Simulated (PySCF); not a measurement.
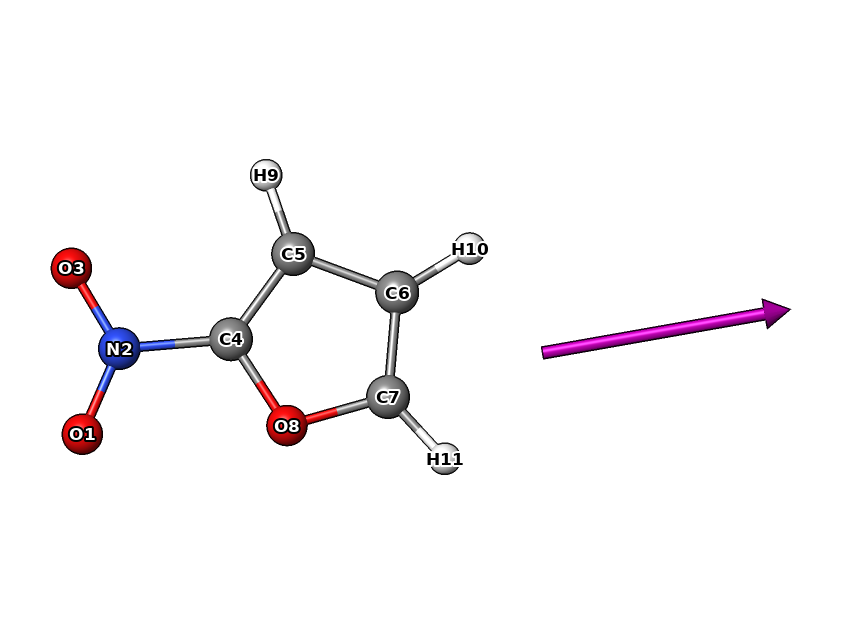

The arrow beside the molecule shows the direction of the dipole moment, from the negative to the positive end (its length means nothing). Computed geometry: PBE0-D3(BJ)/def2-SVP optimisation. No frequency run is at hand to confirm it as a minimum. Method: PBE0/def2-TZVP, gas phase (PySCF 2.14.0).

How large is the dipole moment?

Answer. 5.00 D; it points from the side of O1 to the side of H10 (the outermost atoms at the two ends).

The PBE0/def2-TZVP NMR shielding run behind this (11 atoms in its input) took 34 s on one thread of Arm Neoverse V2, with a peak memory of 1.4 GiB. The host was shared with other jobs, which can slow a run.
